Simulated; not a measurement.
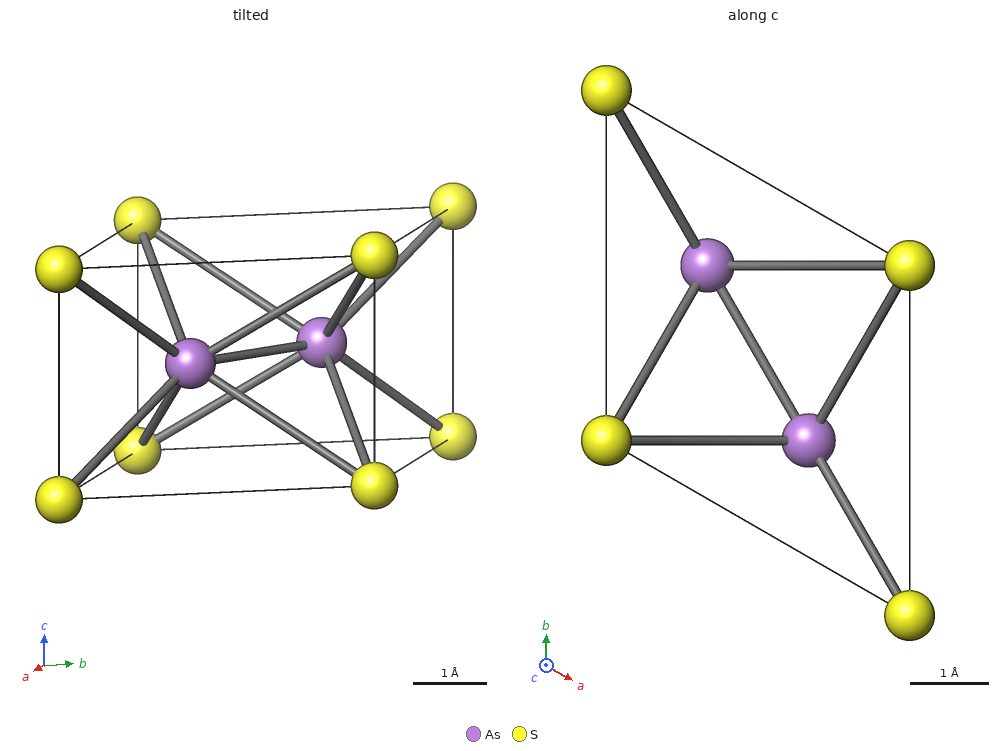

Crystal structure, ball-and-stick style, seen slightly off an axis and along the c axis. The edges of the conventional unit cell are marked. Cell: a = 4.51 Å, b = 4.51 Å, c = 3.20 Å, α = 90.00°, β = 90.00°, γ = 120.00°.

Starting structure: a structure type filled with these elements by a generator (whether the compound takes this form wasn't checked). Earlier steps of the study may have refined or changed the cell and positions. It was run through an electronic-structure code as a DFT input.

In words:

It has the composition As2S. The structure has P6/mmm (No. 191) symmetry and a primitive hexagonal lattice. The structure is of the kind named AlB₂ type. Content of the cell: 2 As, 1 S (Z = 1). Each As atom has six S and three As (about 3.1 Å to S, 2.6 Å to As) around it. Around each S lie twelve As at about 3.1 Å. The bonds build a three-dimensional framework.

The numbers come from DFT PBE, scalar-relativistic, plane waves, PAW, using E_cut = 420 eV, k-point mesh 12×12×14, Gaussian smearing of 0.1 eV, no spin polarisation.

Metal or not?

A metal: bands cross the Fermi level.

Predict the Bader charges.

As +0.26 e; S -0.53 e.

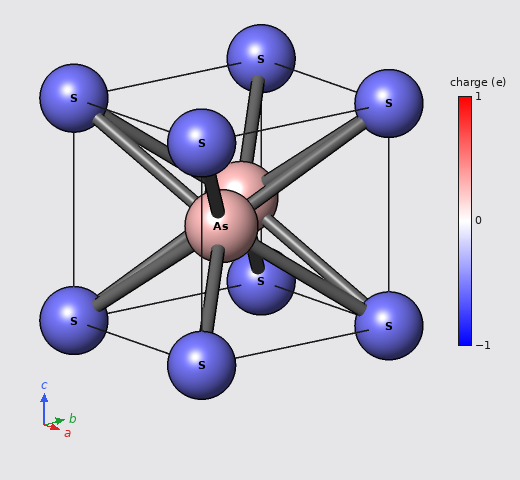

The atoms coloured by those charges. The run's cell of 3 atoms is drawn.

Are forces and stress small enough to call this relaxed?

Yes. All forces vanish to within 0.01 eV/Å. The pressure is 0.0 GPa, close to zero.

Time and hardware: the PBE single point behind this (3 atoms in its input) took 15 s of wall time on one thread of AMD EPYC 9R45 (Zen 5), with a peak memory of 0.54 GiB. The command was `dft run input.yaml --threads 1 --pin off --max-ram 2560MiB --backend cpu --events-out ev --progress --plain --runs-dir out`. The host was shared with other jobs. The program was a development build.
